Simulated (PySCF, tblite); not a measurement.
# PI3: geometry, vibrations, single-point energies

What do calculations give for the geometry, vibrations, single-point energies of PI3 (`IP(I)I`)?

Programs: tblite 0.8.0 and PySCF 2.14.0, with routines of our own; each step states its level. All values are computed. Atoms count from 0.

3 further runs of the same task are left out: 3 for a known fault of the program.

## 1. The starting structure

4 atoms, charge 0, multiplicity 1; geometry from: start built from the parent or by distance geometry.

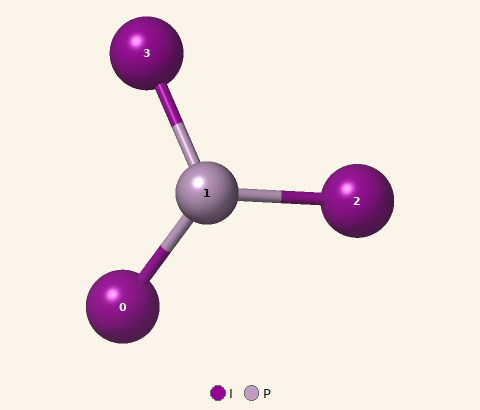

The starting geometry (iodine purple, phosphorus pink).

## 2. Geometry optimisation with GFN2-xTB

Job settings and geometry (Å):

```
{"job": {"kind": "relax", "xc": "GFN2-xTB", "basis": "xTB"}, "charge": 0, "multiplicity": 1}
I     -1.900700    -1.326100    -0.217100
P     -0.008000    -0.011700     0.605500
I      2.141300    -0.974300    -0.209000
I     -0.212200     2.321600    -0.225100
```

Started as:

```
OMP_NUM_THREADS=1 python redox_run.py task.json out
```

One launch serves the whole session: the jobs run in the order shown.

Log:

```text
step      E/eV     max force
  0    -381.94250    0.847
  1    -381.96816    0.750
  2    -382.11292    0.791
  3    -382.12533    0.608
  4    -382.14493    0.087
  5    -382.14517    0.040
  6    -382.14524    0.026
  7    -382.14529    0.014
  8    -382.14531    0.015
  9    -382.14534    0.018
 10    -382.14537    0.017
 11    -382.14539    0.007
```

The steps of the relaxation:

```
step  energy from step 0 (eV)  largest force (eV/Å)
   0                   0.0000                0.8472
   1                  -0.0257                0.7504
   2                  -0.1704                0.7907
   3                  -0.1828                0.6076
   4                  -0.2024                0.0873
   5                  -0.2027                0.0404
   6                  -0.2027                0.0262
   7                  -0.2028                0.0139
   8                  -0.2028                0.0148
   9                  -0.2028                0.0185
  10                  -0.2029                0.0167
  11                  -0.2029                0.0071
```

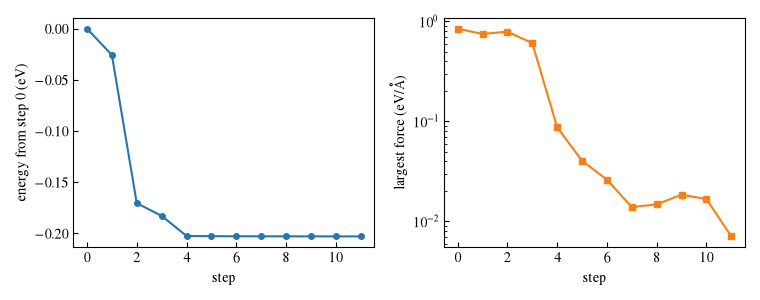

Energy and largest force along the relaxation.

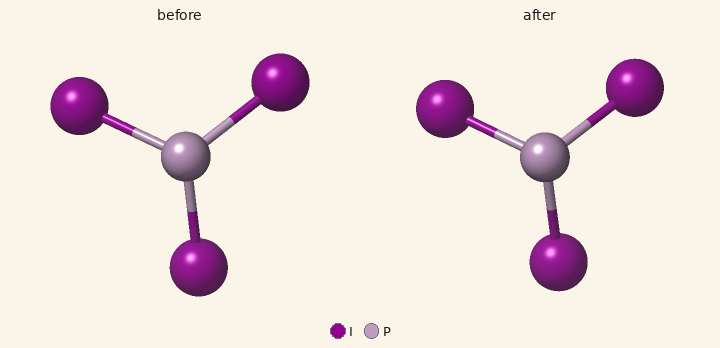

The geometry before (left) and after (right).

Close pairs (by a distance rule), those that changed most:

```
 bond  before (Å)  after (Å)  change (Å)
P1–I2       2.492      2.441      -0.051
P1–I3       2.485      2.441      -0.044
I0–P1       2.447      2.440      -0.006
```

The next job starts from the end point, and lists it.

## 3. Vibrational analysis with GFN2-xTB

Job settings and geometry (Å):

```
{"job": {"kind": "ir", "xc": "GFN2-xTB", "basis": "xTB"}, "charge": 0, "multiplicity": 1}
I     -1.796015    -1.270042    -0.274473
P      0.003036     0.003798     0.772347
I      2.008296    -0.922606    -0.266091
I     -0.194848     2.198397    -0.277491
```

Log:

```text
mode    cm-1     km/mol
  1      80.9      2.03
  2      81.0      2.03
  3     119.2      3.95
  4     341.4      5.77
  5     380.0     26.59
  6     380.4     26.65
ZPE 8.271  H(298)-E 26.776  G(298)-E -82.208 kJ/mol  S 365.53 J/(mol K)
```

Which atoms move in the most intense modes:

```
cm⁻¹  km/mol                               atoms
  81     2.0           I0 36 %, I3 31 %, I2 29 %
  81     2.0           I2 35 %, I3 33 %, I0 28 %
 119     4.0  I0 30 %, I3 30 %, I2 30 %, P1 11 %
 341     5.8                             P1 82 %
 380    26.6                             P1 86 %
 380    26.6                             P1 86 %
```

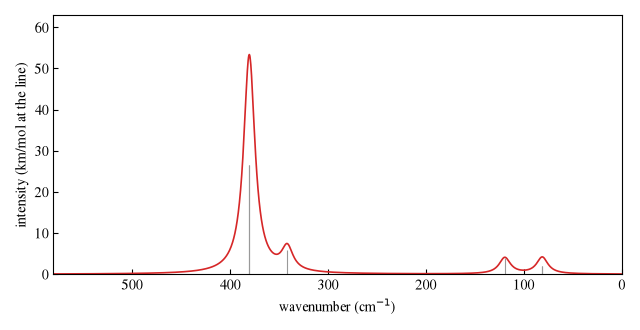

The infrared spectrum from these modes, unscaled. Lines are broadened to a width of 14 cm⁻¹ (Lorentzian).

## 4. Relaxing the molecule at PBE0-D3(BJ)/def2-SVP

Job settings and geometry (Å):

```
{"job": {"xc": "PBE0", "basis": "def2-SVP", "d3": "d3bj", "grid": 1, "kind": "geom"}, "charge": 0, "multiplicity": 1}
I     -1.796015    -1.270042    -0.274473
P      0.003036     0.003798     0.772347
I      2.008296    -0.922606    -0.266091
I     -0.194848     2.198397    -0.277491
```

Log:

```text
step   0  E = -1234.32457465  max force = 0.009004
step   1  E = -1234.32519596  max force = 0.001070
step   2  E = -1234.32521139  max force = 0.000178
step   3  E = -1234.32521233  max force = 0.000553
step   4  E = -1234.32520672  max force = 0.000409
step   5  E = -1234.32521337  max force = 0.000370
optimisation converged
```

Run time: 38 s. Hardware: 1 thread of AMD EPYC 7R13, shared host.

Relaxation path:

```
step  energy from step 0 (eV)  largest force component (eV/Å)
   0                   0.0000                          0.4630
   1                  -0.0169                          0.0550
   2                  -0.0173                          0.0092
   3                  -0.0174                          0.0284
   4                  -0.0172                          0.0210
   5                  -0.0174                          0.0190
```

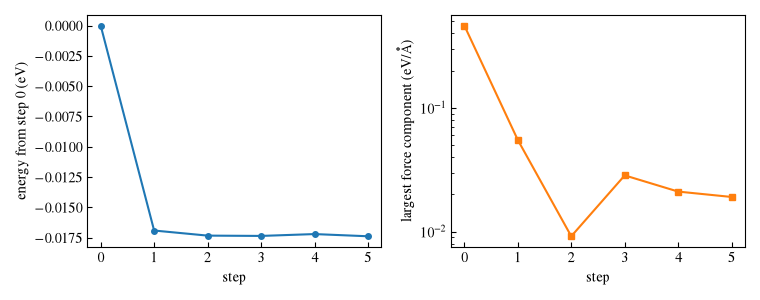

Energy and largest force along the relaxation.

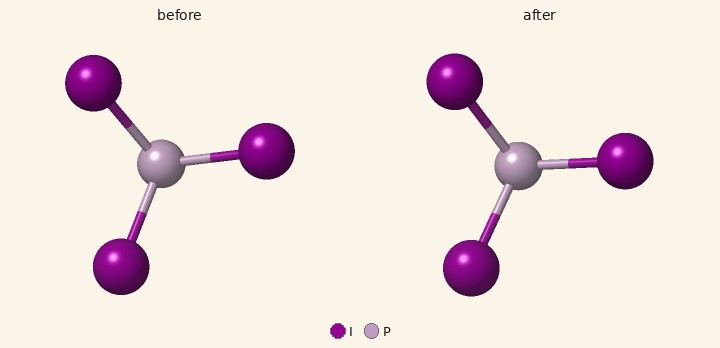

Before and after, at one scale.

Close pairs (by a distance rule), those that changed most:

```
 bond  before (Å)  after (Å)  change (Å)
I0–P1       2.440      2.473      +0.032
P1–I2       2.441      2.472      +0.031
P1–I3       2.441      2.471      +0.030
```

The end geometry stands in the next job.

```
                         at the end point                value
  point group (found at 0.08 Å tolerance)                  C3v
rotational constants (GHz, main isotopes)  0.518, 0.516, 0.267
                        dipole moment (D)                 0.04
```

## 5. Harmonic vibrations (PI3): PBE0-D3(BJ)/def2-SVP

Job settings and geometry (Å):

```
{"job": {"xc": "PBE0", "basis": "def2-SVP", "d3": "d3bj", "grid": 2, "kind": "hessian"}, "charge": 0, "multiplicity": 1}
I     -1.734047    -1.396439    -0.235367
P      0.017112     0.015629     0.791022
I      2.076661    -0.810223    -0.297383
I     -0.338799     2.202303    -0.302903
```

Log:

```text
coarse grid: 30496 points
cycle   1  E = -1229.7887089988  dE = -8.987e+01  |g| = 4.944e+00  |ddm| = 1.424e+01
cycle   2  E = -1225.6951877217  dE =  4.094e+00  |g| = 5.708e+00  |ddm| = 1.543e+01
cycle   3  E = -1232.7839339013  dE = -7.089e+00  |g| = 1.738e+00  |ddm| = 1.279e+01
cycle   4  E = -1233.2314921642  dE = -4.476e-01  |g| = 1.797e+00  |ddm| = 6.690e+00
cycle   5  E = -1234.2527702158  dE = -1.021e+00  |g| = 4.399e-01  |ddm| = 1.727e+00
cycle   6  E = -1234.3195217927  dE = -6.675e-02  |g| = 1.275e-01  |ddm| = 6.230e-01
cycle   7  E = -1234.3250263741  dE = -5.505e-03  |g| = 2.286e-02  |ddm| = 2.098e-01
cycle   8  E = -1234.3252067998  dE = -1.804e-04  |g| = 4.156e-03  |ddm| = 4.019e-02
cycle   9  E = -1234.3252132472  dE = -6.447e-06  |g| = 5.055e-04  |ddm| = 6.930e-03
final grid: 54064 points
cycle  10  E = -1234.3251809981  dE =  8.624e-08  |g| = 7.846e-04  |ddm| = 2.415e-03
cycle  11  E = -1234.3251804476  dE =  5.505e-07  |g| = 1.460e-03  |ddm| = 3.228e-03
cycle  12  E = -1234.3251812163  dE = -7.687e-07  |g| = 9.709e-05  |ddm| = 2.109e-03
cycle  13  E = -1234.3251812198  dE = -3.505e-09  |g| = 1.610e-05  |ddm| = 1.876e-04
cycle  14  E = -1234.3251812200  dE = -1.207e-10  |g| = 4.042e-06  |ddm| = 4.256e-05
cycle  15  E = -1234.3251812200  dE = -1.205e-11  |g| = 1.013e-06  |ddm| = 1.861e-05
converged SCF energy = -1234.3251812200

mode    cm-1
  1      76.7
  2      77.0
  3     113.0
  4     314.1
  5     332.9
  6     334.0
ZPE 7.463  H(298)-E 26.391  G(298)-E -83.510 kJ/mol  S 368.61 J/(mol K)
```

It took 67 s on 1 thread of AMD EPYC 7R13, shared host; peak memory 1.2 GiB.

Zero-point energy 7.46 kJ/mol (xTB gave 8.27).

## 6. Single point (PI3): wB97X-D3(BJ)/ma-def2-TZVP

Geometry: PBE0-D3(BJ)/def2-SVP.

Job settings and geometry (Å):

```
{"job": {"kind": "sp", "xc": "wB97X", "basis": "ma-def2-TZVP", "d3": "d3bj", "grid": 2}, "charge": 0, "multiplicity": 1}
I     -1.734047    -1.396439    -0.235367
P      0.017112     0.015629     0.791022
I      2.076661    -0.810223    -0.297383
I     -0.338799     2.202303    -0.302903
```

Log:

```text
coarse grid: 30496 points
cycle   1  E = -1230.4375895621  dE = -1.234e+02  |g| = 5.324e+00  |ddm| = 3.334e+01
cycle   2  E = -1230.4232476108  dE =  1.434e-02  |g| = 5.223e+00  |ddm| = 1.260e+01
cycle   3  E = -1234.4063072088  dE = -3.983e+00  |g| = 1.260e+00  |ddm| = 5.504e+00
cycle   4  E = -1234.7460999982  dE = -3.398e-01  |g| = 6.690e-01  |ddm| = 1.808e+00
cycle   5  E = -1234.8310581088  dE = -8.496e-02  |g| = 1.469e-01  |ddm| = 4.774e-01
cycle   6  E = -1234.8376669099  dE = -6.609e-03  |g| = 4.112e-02  |ddm| = 1.606e-01
cycle   7  E = -1234.8392566859  dE = -1.590e-03  |g| = 1.992e-02  |ddm| = 1.290e-01
cycle   8  E = -1234.8396712693  dE = -4.146e-04  |g| = 7.412e-03  |ddm| = 6.738e-02
cycle   9  E = -1234.8397835683  dE = -1.123e-04  |g| = 2.538e-03  |ddm| = 4.631e-02
cycle  10  E = -1234.8397936002  dE = -1.003e-05  |g| = 9.617e-04  |ddm| = 1.540e-02
cycle  11  E = -1234.8397942292  dE = -6.290e-07  |g| = 1.630e-04  |ddm| = 3.351e-03
final grid: 54064 points
cycle  12  E = -1234.8397755280  dE = -1.787e-07  |g| = 1.399e-04  |ddm| = 9.269e-04
cycle  13  E = -1234.8397755425  dE = -1.453e-08  |g| = 5.883e-05  |ddm| = 3.588e-04
cycle  14  E = -1234.8397755464  dE = -3.925e-09  |g| = 4.964e-05  |ddm| = 1.909e-04
converged SCF energy = -1234.8397755464
```

It took 10 s on 1 thread of AMD EPYC 7R13, shared host; peak memory 0.75 GiB.

## 7. Single point (PI₃+ (doublet)): wB97X-D3(BJ)/ma-def2-TZVP

Geometry: PBE0-D3(BJ)/def2-SVP, that of another charge or spin state.

Job settings and geometry (Å):

```
{"job": {"kind": "sp", "xc": "wB97X", "basis": "ma-def2-TZVP", "d3": "d3bj", "grid": 2}, "charge": 1, "multiplicity": 2}
I     -1.734047    -1.396439    -0.235367
P      0.017112     0.015629     0.791022
I      2.076661    -0.810223    -0.297383
I     -0.338799     2.202303    -0.302903
```

Log:

```text
final grid: 54064 points
cycle   1  E = -1234.4997695924  dE = -1.560e-10  |g| = 5.043e-06  |ddm| = 2.423e-05
converged SCF energy = -1234.4997695924
```

Wall time 73 s (1 thread of AMD EPYC 7R13, shared host); peak memory 0.79 GiB.

(Part 1 of 2 ends here.)
